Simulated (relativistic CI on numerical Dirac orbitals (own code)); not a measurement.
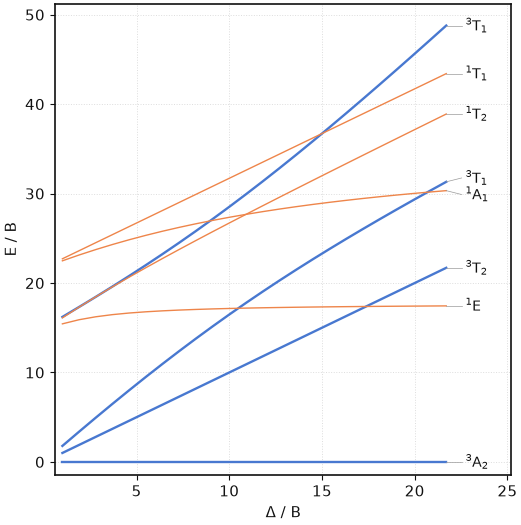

Term energies above the ground term against the cubic field splitting, with B = 900 cm⁻¹, C = 4,370 cm⁻¹. Parametric ligand-field model of a d shell (Racah B and C, crystal field, no spin-orbit coupling), computed by exact diagonalisation. Parity subscripts are left off.

For which dⁿ configuration and site is this Tanabe–Sugano diagram drawn?

d² in a tetrahedral field (d⁸ in an octahedral field gives the same diagram). The ground term is ³A₂ over the whole range. At Δ/B = 12.7 the lowest spin-allowed transitions from ³A₂ go to ³T₂ at 11,400 cm⁻¹ (875 nm), ³T₁ at 18,200 cm⁻¹ (548 nm) and ³T₁ at 29,500 cm⁻¹ (338 nm).
